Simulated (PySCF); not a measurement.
Geometry relaxation, with input and output: C₆H₈MoN₂O₂ (part 2 of 2)

C₆H₈MoN₂O₂ (MoCp(NO)2Me), SMILES [CH3][Mo-]1234(<-[N]#[O+])(<-[N]#[O+])<-[cH]5[cH]->1[cH]->2[cH-]->3[cH]->45; PBE0-D3(BJ)/def2-SVP geometry optimisation, gas phase (PySCF 2.14.0). It belongs to a series of runs on one base structure; here: ligand: Cl to Me.

Geometry of the input (Å):
```
Mo 0.2741  0.2691  -0.5286
C  0.2030  1.3258  1.5857
C  1.2076  0.3886  1.5280
C  0.7985  -0.8825  1.3674
C  -0.7150  -0.7530  1.3063
C  -1.0168  0.6545  1.4350
H  0.3497  2.3813  1.8481
H  2.3560  0.6155  1.7624
H  1.2183  -1.8155  1.5541
H  -1.4382  -1.5464  1.3983
H  -2.0185  1.0544  1.6290
N  1.5996  0.2460  -1.6162
O  2.4382  0.2552  -2.3709
N  -0.5496  1.5338  -1.6084
O  -0.9609  2.3273  -2.3266
C  -0.8026  -1.2556  -1.5684
H  -0.3970  -2.2319  -1.2822
H  -0.7306  -1.2419  -2.6587
H  -1.8787  -1.3310  -1.3698
```

## Trajectory as extended XYZ, continued
```
19
Properties=species:S:1:pos:R:3:forces:R:3 step=11 energy=-15256.46900
Mo    0.1874    0.3092   -0.5711    0.0186  -0.0062  -0.0045
C     0.1881    1.3256    1.5552   -0.0122   0.0111   0.0124
C     1.2692    0.4084    1.5243   -0.0110  -0.0235   0.0104
C     0.7308   -0.9062    1.4106    0.0072   0.0561   0.0038
C    -0.6843   -0.7915    1.3788    0.0009  -0.0128   0.0116
C    -1.0251    0.5805    1.4684   -0.0054  -0.0206   0.0056
H     0.2699    2.4084    1.6412   -0.0039  -0.0008  -0.0086
H     2.3262    0.6661    1.5792    0.0053  -0.0050  -0.0078
H     1.3005   -1.8330    1.3618    0.0052  -0.0025   0.0037
H    -1.3865   -1.6184    1.2932   -0.0002   0.0006  -0.0158
H    -2.0328    0.9939    1.4788   -0.0016  -0.0054  -0.0069
N     1.6814    0.2062   -1.5809    0.0255  -0.0008  -0.0299
O     2.7175    0.1849   -2.1125   -0.0254  -0.0083   0.0102
N    -0.5258    1.6306   -1.5770   -0.0017   0.0247   0.0107
O    -0.9821    2.5563   -2.1157    0.0094  -0.0189   0.0028
C    -0.8825   -1.3175   -1.5295   -0.0062   0.0387   0.0160
H    -0.4709   -2.2938   -1.2280    0.0024  -0.0072  -0.0017
H    -0.7901   -1.2240   -2.6205   -0.0025  -0.0114  -0.0067
H    -1.9534   -1.2925   -1.2718   -0.0045  -0.0076  -0.0055
19
Properties=species:S:1:pos:R:3:forces:R:3 step=12 energy=-15256.46986
Mo    0.1888    0.3100   -0.5698    0.0404  -0.0234  -0.0039
C     0.1749    1.3218    1.5578   -0.0394   0.0227   0.0134
C     1.2620    0.4122    1.5304    0.0011   0.0111   0.0026
C     0.7331   -0.9050    1.4124    0.0015   0.0236   0.0113
C    -0.6829   -0.8009    1.3749    0.0201  -0.0051   0.0105
C    -1.0332    0.5686    1.4651    0.0028  -0.0090   0.0129
H     0.2479    2.4051    1.6448    0.0007   0.0004  -0.0053
H     2.3169    0.6775    1.5886    0.0041  -0.0092  -0.0042
H     1.3128   -1.8256    1.3685   -0.0077  -0.0169  -0.0071
H    -1.3791   -1.6323    1.2843    0.0009  -0.0016  -0.0120
H    -2.0433    0.9762    1.4747   -0.0032  -0.0095  -0.0140
N     1.6871    0.2048   -1.5738   -0.0066   0.0027  -0.0093
O     2.7254    0.1846   -2.1005   -0.0016  -0.0129  -0.0018
N    -0.5114    1.6351   -1.5792   -0.0002   0.0150   0.0130
O    -0.9562    2.5627   -2.1239   -0.0051   0.0008  -0.0046
C    -0.8840   -1.3112   -1.5335   -0.0080   0.0335   0.0043
H    -0.4786   -2.2896   -1.2303    0.0020  -0.0068  -0.0015
H    -0.7865   -1.2191   -2.6243    0.0002  -0.0084  -0.0038
H    -1.9563   -1.2815   -1.2817   -0.0021  -0.0069  -0.0004
19
Properties=species:S:1:pos:R:3:forces:R:3 step=13 energy=-15256.47077
Mo    0.1918    0.3116   -0.5675    0.0521  -0.0061  -0.0209
C     0.1554    1.3179    1.5624   -0.0494   0.0085   0.0075
C     1.2516    0.4192    1.5398    0.0188   0.0505  -0.0073
C     0.7376   -0.9025    1.4156   -0.0018  -0.0094   0.0158
C    -0.6791   -0.8139    1.3696    0.0202   0.0052   0.0042
C    -1.0441    0.5519    1.4604    0.0023   0.0038   0.0173
H     0.2157    2.4020    1.6500    0.0054  -0.0011   0.0005
H     2.3037    0.6946    1.6026    0.0023  -0.0077   0.0022
H     1.3292   -1.8159    1.3767   -0.0171  -0.0200  -0.0158
H    -1.3661   -1.6518    1.2701    0.0017  -0.0038  -0.0032
H    -2.0582    0.9495    1.4656   -0.0059  -0.0125  -0.0174
N     1.6947    0.2032   -1.5652   -0.0407  -0.0042   0.0172
O     2.7352    0.1809   -2.0865    0.0206  -0.0116  -0.0145
N    -0.4945    1.6421   -1.5802    0.0078  -0.0119   0.0225
O    -0.9272    2.5715   -2.1311   -0.0133   0.0123  -0.0041
C    -0.8841   -1.3024   -1.5391   -0.0099   0.0135  -0.0101
H    -0.4861   -2.2835   -1.2341    0.0014  -0.0025  -0.0010
H    -0.7800   -1.2128   -2.6297    0.0033  -0.0001   0.0013
H    -1.9582   -1.2681   -1.2950    0.0021  -0.0027   0.0059
19
Properties=species:S:1:pos:R:3:forces:R:3 step=14 energy=-15256.47171
Mo    0.1969    0.3137   -0.5638    0.0605  -0.0039  -0.0170
C     0.1273    1.3130    1.5688   -0.0375   0.0003  -0.0027
C     1.2377    0.4311    1.5528    0.0047   0.0628  -0.0167
C     0.7446   -0.8976    1.4207   -0.0050  -0.0380   0.0212
C    -0.6726   -0.8311    1.3625    0.0207   0.0180  -0.0066
C    -1.0594    0.5290    1.4536    0.0075   0.0079   0.0184
H     0.1697    2.3978    1.6571    0.0074   0.0001   0.0077
H     2.2857    0.7208    1.6223   -0.0024  -0.0011   0.0104
H     1.3505   -1.8019    1.3865   -0.0199  -0.0160  -0.0212
H    -1.3462   -1.6782    1.2504    0.0047  -0.0060   0.0094
H    -2.0795    0.9110    1.4494   -0.0057  -0.0122  -0.0150
N     1.7043    0.2006   -1.5544   -0.0499  -0.0161   0.0333
O     2.7469    0.1721   -2.0709    0.0314  -0.0063  -0.0227
N    -0.4740    1.6502   -1.5781    0.0051  -0.0148   0.0117
O    -0.8949    2.5818   -2.1340   -0.0210   0.0249  -0.0042
C    -0.8814   -1.2905   -1.5474   -0.0120  -0.0142  -0.0215
H    -0.4927   -2.2751   -1.2409    0.0012   0.0034  -0.0009
H    -0.7682   -1.2028   -2.6374    0.0043   0.0096   0.0060
H    -1.9576   -1.2507   -1.3126    0.0062   0.0018   0.0105
19
Properties=species:S:1:pos:R:3:forces:R:3 step=15 energy=-15256.47249
Mo    0.2041    0.3160   -0.5594    0.0474   0.0206  -0.0261
C     0.0935    1.3082    1.5760   -0.0103  -0.0101  -0.0137
C     1.2207    0.4470    1.5681   -0.0003   0.0476  -0.0237
C     0.7533   -0.8908    1.4275   -0.0061  -0.0380   0.0228
C    -0.6635   -0.8499    1.3551    0.0029   0.0206  -0.0215
C    -1.0767    0.5029    1.4453    0.0025   0.0055   0.0121
H     0.1156    2.3936    1.6653    0.0059  -0.0007   0.0132
H     2.2631    0.7538    1.6472   -0.0058   0.0079   0.0164
H     1.3742   -1.7853    1.3971   -0.0137  -0.0035  -0.0199
H    -1.3204   -1.7082    1.2294    0.0047  -0.0067   0.0202
H    -2.1038    0.8650    1.4275   -0.0046  -0.0090  -0.0070
N     1.7152    0.1964   -1.5433   -0.0381  -0.0247   0.0355
O     2.7587    0.1586   -2.0574    0.0230   0.0006  -0.0197
N    -0.4541    1.6593   -1.5739    0.0069  -0.0232   0.0086
O    -0.8669    2.5937   -2.1314   -0.0164   0.0175   0.0055
C    -0.8751   -1.2781   -1.5580   -0.0100  -0.0324  -0.0201
H    -0.4959   -2.2665   -1.2512    0.0022   0.0076  -0.0017
H    -0.7516   -1.1896   -2.6469    0.0020   0.0162   0.0077
H    -1.9531   -1.2328   -1.3325    0.0077   0.0043   0.0115
19
Properties=species:S:1:pos:R:3:forces:R:3 step=16 energy=-15256.47294
Mo    0.2113    0.3175   -0.5561    0.0272   0.0122  -0.0076
C     0.0662    1.3051    1.5809    0.0126  -0.0005  -0.0180
C     1.2068    0.4615    1.5800   -0.0077   0.0071  -0.0222
C     0.7603   -0.8839    1.4336   -0.0103  -0.0233   0.0204
C    -0.6558   -0.8633    1.3493   -0.0030   0.0153  -0.0290
C    -1.0904    0.4830    1.4381   -0.0022  -0.0033   0.0009
H     0.0725    2.3905    1.6719    0.0004  -0.0002   0.0132
H     2.2439    0.7829    1.6689   -0.0077   0.0127   0.0159
H     1.3920   -1.7709    1.4046   -0.0018   0.0072  -0.0120
H    -1.2987   -1.7310    1.2154    0.0040  -0.0049   0.0226
H    -2.1229    0.8284    1.4074   -0.0015  -0.0027   0.0032
N     1.7231    0.1925   -1.5372   -0.0041  -0.0225   0.0172
O     2.7650    0.1460   -2.0543    0.0040   0.0047  -0.0080
N    -0.4424    1.6647   -1.5676    0.0010  -0.0053  -0.0068
O    -0.8555    2.6015   -2.1211   -0.0108   0.0100   0.0089
C    -0.8662   -1.2704   -1.5668   -0.0066  -0.0303  -0.0075
H    -0.4918   -2.2611   -1.2617    0.0040   0.0072  -0.0034
H    -0.7353   -1.1775   -2.6543   -0.0030   0.0146   0.0046
H    -1.9450   -1.2220   -1.3463    0.0054   0.0020   0.0075
19
Properties=species:S:1:pos:R:3:forces:R:3 step=17 energy=-15256.47309
Mo    0.2164    0.3182   -0.5551    0.0024   0.0092   0.0026
C     0.0505    1.3043    1.5823    0.0166   0.0082  -0.0149
C     1.1986    0.4712    1.5861    0.0012  -0.0219  -0.0139
C     0.7647   -0.8788    1.4372   -0.0078  -0.0003   0.0115
C    -0.6507   -0.8699    1.3458   -0.0099  -0.0009  -0.0255
C    -1.0978    0.4723    1.4332   -0.0097  -0.0040  -0.0108
H     0.0480    2.3895    1.6760   -0.0046  -0.0009   0.0081
H     2.2318    0.8024    1.6832   -0.0038   0.0111   0.0094
H     1.4024   -1.7614    1.4078    0.0083   0.0113  -0.0021
H    -1.2850   -1.7437    1.2104    0.0010  -0.0020   0.0153
H    -2.1335    0.8074    1.3950    0.0006   0.0025   0.0098
N     1.7275    0.1902   -1.5363    0.0173  -0.0102  -0.0046
O     2.7666    0.1383   -2.0588   -0.0110   0.0044   0.0054
N    -0.4406    1.6672   -1.5625    0.0023   0.0001  -0.0057
O    -0.8604    2.6058   -2.1082   -0.0010  -0.0034   0.0105
C    -0.8577   -1.2689   -1.5719   -0.0021  -0.0107   0.0074
H    -0.4825   -2.2600   -1.2696    0.0057   0.0028  -0.0051
H    -0.7246   -1.1698   -2.6584   -0.0070   0.0073  -0.0003
H    -1.9363   -1.2209   -1.3514    0.0015  -0.0027   0.0028
19
Properties=species:S:1:pos:R:3:forces:R:3 step=18 energy=-15256.47308
Mo    0.2188    0.3186   -0.5552   -0.0043  -0.0086   0.0103
C     0.0435    1.3042    1.5816    0.0088   0.0090  -0.0077
C     1.1950    0.4762    1.5877    0.0003  -0.0264  -0.0047
C     0.7671   -0.8759    1.4382   -0.0097   0.0119   0.0057
C    -0.6482   -0.8727    1.3433   -0.0010  -0.0021  -0.0120
C    -1.1012    0.4676    1.4301   -0.0036  -0.0065  -0.0125
H     0.0364    2.3893    1.6777   -0.0057  -0.0003   0.0023
H     2.2259    0.8130    1.6898   -0.0021   0.0046   0.0023
H     1.4086   -1.7555    1.4088    0.0098   0.0077   0.0023
H    -1.2784   -1.7498    1.2100   -0.0003   0.0002   0.0056
H    -2.1383    0.7981    1.3902    0.0015   0.0040   0.0091
N     1.7292    0.1902   -1.5374    0.0202   0.0002  -0.0124
O     2.7665    0.1372   -2.0634   -0.0114   0.0024   0.0089
N    -0.4422    1.6675   -1.5594   -0.0004   0.0085  -0.0056
O    -0.8676    2.6071   -2.0991    0.0015  -0.0035   0.0040
C    -0.8524   -1.2701   -1.5735   -0.0015   0.0043   0.0116
H    -0.4739   -2.2606   -1.2741    0.0060  -0.0007  -0.0059
H    -0.7209   -1.1664   -2.6597   -0.0077   0.0016  -0.0026
H    -1.9306   -1.2246   -1.3509   -0.0006  -0.0062   0.0012
19
Properties=species:S:1:pos:R:3:forces:R:3 step=19 energy=-15256.47309
Mo    0.2190    0.3188   -0.5559   -0.0051  -0.0132   0.0043
C     0.0407    1.3045    1.5801   -0.0009   0.0048  -0.0013
C     1.1938    0.4786    1.5868    0.0007  -0.0114   0.0024
C     0.7687   -0.8741    1.4379   -0.0028   0.0113  -0.0001
C    -0.6464   -0.8740    1.3419    0.0004  -0.0053  -0.0003
C    -1.1022    0.4653    1.4285   -0.0015  -0.0003  -0.0090
H     0.0308    2.3893    1.6777   -0.0039  -0.0002  -0.0015
H     2.2234    0.8186    1.6910    0.0018  -0.0004  -0.0022
H     1.4132   -1.7516    1.4085    0.0060   0.0019   0.0033
H    -1.2747   -1.7528    1.2112   -0.0010   0.0005  -0.0016
H    -2.1400    0.7938    1.3899    0.0010   0.0025   0.0053
N     1.7298    0.1918   -1.5381    0.0081   0.0056  -0.0094
O     2.7670    0.1397   -2.0641   -0.0043   0.0009   0.0061
N    -0.4450    1.6677   -1.5585    0.0014   0.0047   0.0013
O    -0.8735    2.6080   -2.0945    0.0026  -0.0033  -0.0003
C    -0.8501   -1.2721   -1.5734   -0.0015   0.0114   0.0086
H    -0.4675   -2.2618   -1.2767    0.0057  -0.0023  -0.0055
H    -0.7219   -1.1657   -2.6597   -0.0060  -0.0004  -0.0026
H    -1.9279   -1.2303   -1.3482   -0.0007  -0.0068   0.0023
```

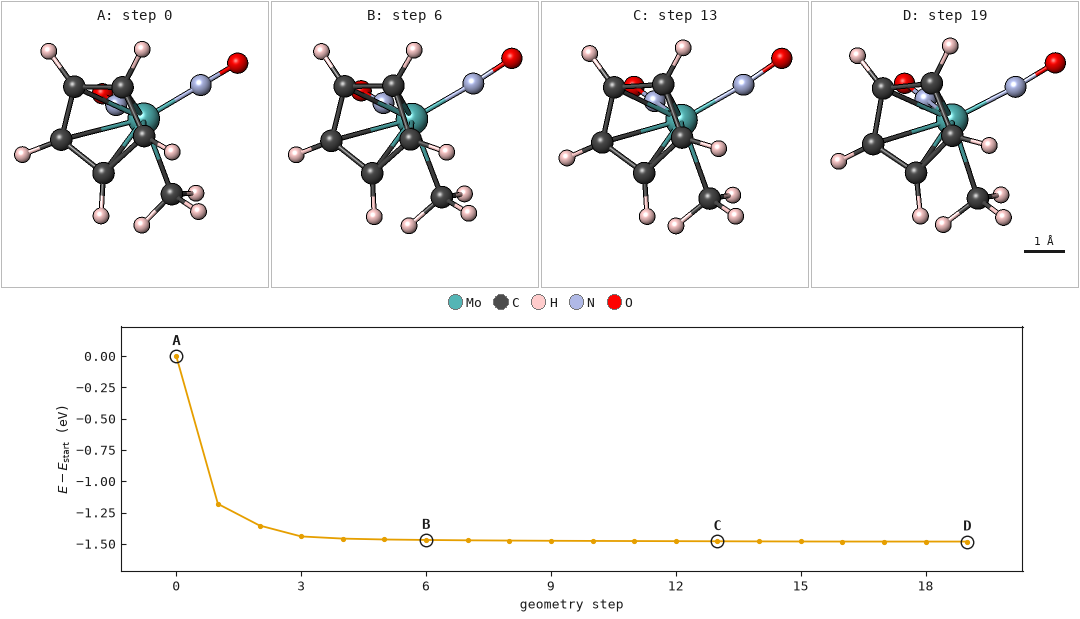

*Frames of the relaxation (ball-and-stick view, seen at a tilt) above the curves, on which the letters mark them (steps are counted from 0).*

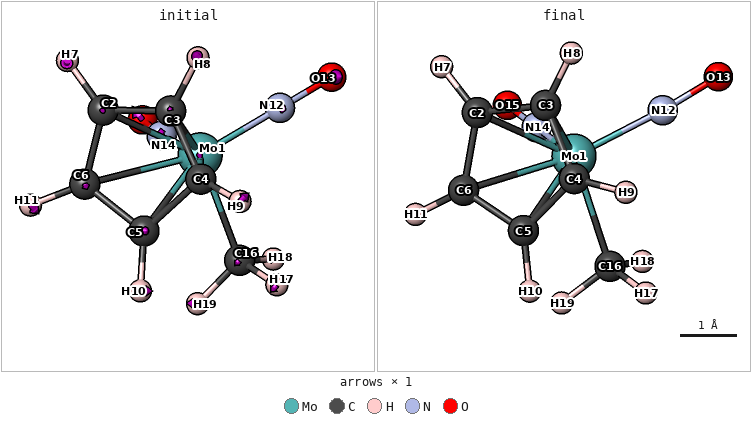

*Before (left) and after (right) the relaxation, at one scale (ball-and-stick view, seen at a tilt). The pink arrows give the displacements, at true length.*

Over 19 geometry steps the energy falls by 1.481 eV. The largest force component goes from 6.8 to 0.013 eV/Å. O13 moves most after the best rigid fit: 0.41 Å. By element the largest moves are O 0.41 Å, H 0.30 Å, N 0.16 Å, C 0.15 Å, Mo 0.08 Å. Distances before and after: Mo1–C4 2.279 → 2.388 Å, C3–H8 1.194 → 1.089 Å, C4–C5 1.520 → 1.418 Å, Mo1–C3 2.262 → 2.359 Å. Among the angles that change: Mo1–C4–H9 134.1° → 121.1°, Mo1–C5–H10 132.7° → 120.9°, Mo1–C2–H7 129.8° → 119.9°. (Atoms are counted from 1 in the order of the input.)

## Key numbers

- outcome: converged
- total energy: −560.665049 hartree
- dipole moment: 3.40 D
- point group: C1
- hardware: 1 CPU thread, shared host
- wall time: 11 min
- peak memory: 1.1 GiB

## Notes

The run takes a singlet; with an open-shell metal another spin state may lie lower.

Hardware used: one thread of Arm Neoverse V2. The machine was shared with other jobs.
